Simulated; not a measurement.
# Frequency calculation of C₄H₉NO

The run: frequency calculation of C₄H₉NO (isobutyramide), SMILES CC(C)C(N)=O. Method and program: HF/STO-3G, RHF.

The geometry was optimised with HF/STO-3G. Figures and captions count atoms from 1; the log counts them from 0 in places.

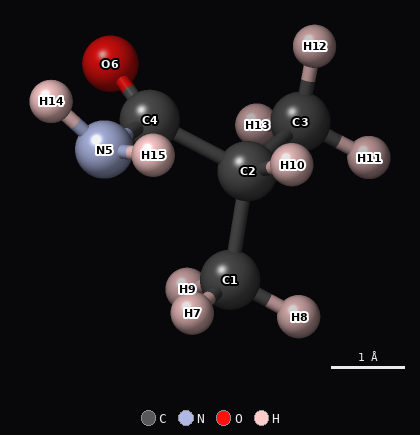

Fig. 1: The structure (ball-and-stick view, seen at a tilt; atoms are numbered from 1 in the order of the input). Bond lengths as drawn: C–C 1.54 to 1.55 Å, C–H 1.09 Å, C–N 1.45 Å, C–O 1.22 Å and H–N 1.03 Å.

Results in brief

| quantity | value |
| --- | --- |
| outcome | converged |
| total energy | −282.442388 hartree |
| basis functions | 39 |
| largest force | 0.001 eV/Å |
| zero-point energy | 0.154004 hartree |
| dipole moment | 2.27 D |
| wavenumbers, lowest and highest | 56 and 4149 cm⁻¹ |
| hardware | 1 thread of Arm Neoverse V2, 24 GiB of memory available, shared host |
| wall time | 76 s |
| peak memory | 0.089 GiB |

Input
```yaml
crystal:
  periodic: [false, false, false]
  atoms:
    - {symbol: C, position_ang: [-0.710642, -1.347800, 0.065647]}
    - {symbol: C, position_ang: [0.193887, -0.160079, -0.339949]}
    - {symbol: C, position_ang: [-0.254986, 0.467278, -1.676135]}
    - {symbol: C, position_ang: [0.196935, 0.910947, 0.785454]}
    - {symbol: N, position_ang: [0.842800, 0.474888, 2.004109]}
    - {symbol: O, position_ang: [-0.350199, 1.996006, 0.707986]}
    - {symbol: H, position_ang: [-0.386469, -1.769892, 1.011866]}
    - {symbol: H, position_ang: [-0.670449, -2.124043, -0.692815]}
    - {symbol: H, position_ang: [-1.741779, -1.023720, 0.169757]}
    - {symbol: H, position_ang: [1.214774, -0.528493, -0.448050]}
    - {symbol: H, position_ang: [-0.252343, -0.281601, -2.462347]}
    - {symbol: H, position_ang: [0.412646, 1.273217, -1.965047]}
    - {symbol: H, position_ang: [-1.257995, 0.872451, -1.586817]}
    - {symbol: H, position_ang: [1.050925, 1.278180, 2.610383]}
    - {symbol: H, position_ang: [1.712895, -0.037338, 1.815948]}
basis:
  gaussian:
    orbitals: STO-3G
hamiltonian:
  xc: hf
phonons:
  temperatures:
    t_min: 298.15
    t_max: 298.15
    t_step: 1
```

Launch command:
```bash
dft run job.yaml --threads 1 --pin off --max-ram 3480MiB --events-out events.jsonl --progress --plain --runs-dir runs
```

What the program printed
```
Functional definition: HF
  name "HF"
  exchange = exact_x
  correlation = 0
602 factors; integrals over basis functions are off by at most 1.2e-5 eV
mean field evaluation 1: about -7680.8900 eV, gradient 3.6e1 eV
mean field evaluation 2: about -7681.1446 eV, gradient 3.6e1 eV
mean field evaluation 4: about -7685.5857 eV, gradient 2.9e0 eV
mean field evaluation 8: about -7685.6525 eV, gradient 9.5e-5 eV
mean field -7685.64890918 eV, -282.4423878923 hartree, gradient 7.7e-5 eV, S^2 0.000000; 0 other end points of the search recorded, 0 dependent functions left out
the calculation of the forces begins
reference -7685.64890918 eV, -282.4423878923 hartree; 24, 24 occupied and 15, 15 virtual orbitals, 602 factors
these checks for a lower state are left out or cut short: stability, starts, cluster_reference, orbital_swaps, neighbouring_geometries, increment
602 factors; integrals over basis functions are off by at most 1.2e-5 eV
mean field evaluation 16: about -7685.6487 eV, gradient 3.3e-4 eV
mean field -7685.64866356 eV, -282.4423788660 hartree, gradient 1.8e-6 eV, S^2 0.000000; 0 other end points of the search recorded, 0 dependent functions left out
[... from here on the field's lines of each further geometry are left out, up to the last ...]
the calculation of the forces begins
reference -7685.64888197 eV, -282.4423868924 hartree; 24, 24 occupied and 15, 15 virtual orbitals, 602 factors
these checks for a lower state are left out or cut short: stability, starts, cluster_reference, orbital_swaps, neighbouring_geometries, increment
602 factors; integrals over basis functions are off by at most 1.2e-5 eV
mean field evaluation 640: about -7685.6489 eV, gradient 1.6e-6 eV
mean field -7685.64888242 eV, -282.4423869091 hartree, gradient 1.8e-6 eV, S^2 0.000000; 0 other end points of the search recorded, 0 dependent functions left out
the calculation of the forces begins
reference -7685.64888242 eV, -282.4423869091 hartree; 24, 24 occupied and 15, 15 virtual orbitals, 602 factors
Total energy: -7685.64890918 eV, -282.4423878923 hartree
Atom 0 at    -0.710642    -1.347800     0.065647 Å, force     0.000053     0.000209     0.000242 eV/Å
Atom 1 at     0.193887    -0.160079    -0.339949 Å, force    -0.000441     0.000032    -0.000229 eV/Å
Atom 2 at    -0.254986     0.467278    -1.676135 Å, force     0.000272     0.000059     0.000367 eV/Å
Atom 3 at     0.196935     0.910947     0.785454 Å, force     0.000506    -0.000926     0.000272 eV/Å
Atom 4 at     0.842800     0.474888     2.004109 Å, force     0.000829     0.000204     0.000450 eV/Å
Atom 5 at    -0.350199     1.996006     0.707986 Å, force    -0.000237     0.000731    -0.000269 eV/Å
Atom 6 at    -0.386469    -1.769892     1.011866 Å, force    -0.000042    -0.000078    -0.000016 eV/Å
Atom 7 at    -0.670449    -2.124043    -0.692815 Å, force     0.000131     0.000115    -0.000012 eV/Å
Atom 8 at    -1.741779    -1.023720     0.169757 Å, force    -0.000022    -0.000140     0.000029 eV/Å
Atom 9 at     1.214774    -0.528493    -0.448050 Å, force     0.000223    -0.000110    -0.000147 eV/Å
Atom 10 at    -0.252343    -0.281601    -2.462347 Å, force     0.000010    -0.000008    -0.000171 eV/Å
Atom 11 at     0.412646     1.273217    -1.965047 Å, force    -0.000222     0.000014    -0.000048 eV/Å
Atom 12 at    -1.257995     0.872451    -1.586817 Å, force    -0.000011     0.000049    -0.000050 eV/Å
Atom 13 at     1.050925     1.278180     2.610383 Å, force    -0.000388    -0.000173    -0.000302 eV/Å
Atom 14 at     1.712895    -0.037338     1.815948 Å, force    -0.000661     0.000022    -0.000116 eV/Å
Dipole moment:     0.393519    -0.250102    -0.076366 e Å
Vibrations: 55.83 212.44 233.12 245.60 312.92 348.51 391.98 499.95 627.74 717.47 847.97 898.63 1077.93 1113.60 1158.48 1269.53 1312.25 1357.92 1413.13 1467.78 1614.08 1650.13 1729.20 1740.29 1824.57 1826.75 1831.09 1836.73 1952.18 2127.64 3571.35 3572.89 3634.73 3753.25 3755.12 3758.76 3759.77 3949.20 4149.32 cm⁻¹, zero-point energy 4.190653 eV
```

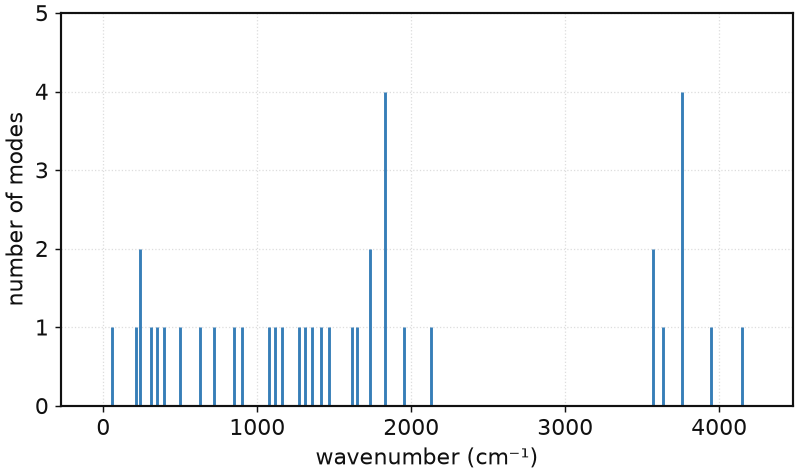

Fig. 2: Harmonic vibrational wavenumbers from the force constants; neighbouring modes closer than 19 cm⁻¹ are counted in one stick. 39 modes from 56 to 4149 cm⁻¹, none imaginary.
